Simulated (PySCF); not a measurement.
Input file:

```
{"job": {"kind": "uv", "xc": "CAM-B3LYP", "basis": "def2-SVPD", "ip": false, "nstates": 15}, "charge": 0, "multiplicity": 1}
Cu    -1.368601     0.428555    -1.224470
S     -1.348923     0.417992     1.068562
C      0.235729     1.341756     1.287088
C      1.278788     0.307957     1.697970
C      0.920021    -1.000556     1.004966
C     -0.557975    -1.228479     1.272286
H      0.079843     2.124456     2.041961
H      0.484815     1.821642     0.330104
H      2.289878     0.655316     1.435593
H      1.252366     0.166106     2.790802
H      1.087072    -0.914057    -0.082203
H      1.522835    -1.845526     1.372283
H     -1.033506    -1.930301     0.573657
H     -0.744983    -1.570493     2.301442
Si    -1.100506     0.333021    -3.477149
H      0.286705     0.690334    -3.956627
H     -1.997670     1.247127    -4.274133
H     -1.342197    -1.027930    -4.084393
```

Run with:

```sh
OMP_NUM_THREADS=1 python probes_run.py task.json out
```

Geometry: PBE0-D3(BJ)/def2-SVP.

Level of theory: PySCF 2.14.0, CAM-B3LYP/def2-SVPD, SCF density, gas phase.

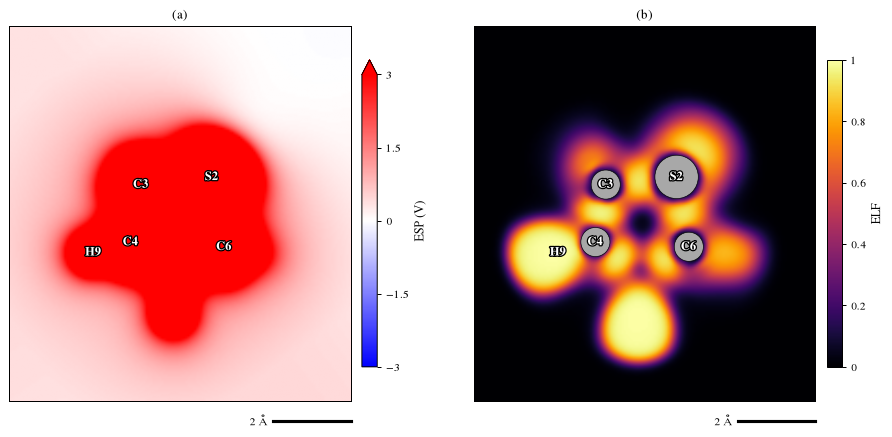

C4H11CuSSi (Cu(THT)(SiH3)). (a) molecular electrostatic potential; (b) ELF on the plane of atoms C3, S2 and C6. Grey discs cover the atomic cores in the ELF map.

Question: What does the map show?

Answer: The plane passes through S, C and H nuclei. C–C (1.52 Å): the ELF peaks at about 0.95 between the atoms (a covalent bond). C–S (1.84 Å): the ELF peaks at about 0.95 between the atoms, as expected for a shared electron pair. C–H (1.10 Å): the ELF climbs to about 1 towards the hydrogen, as it does in any bond to H; a covalent bond by its length. The potential has no marked negative region in this plane.

The TDDFT CAM-B3LYP/def2-SVPD run behind this (18 atoms in its input) took 2.2 min on one thread of Intel Xeon Platinum 8259CL, with a peak memory of 1.6 GiB. The host was shared with other jobs.
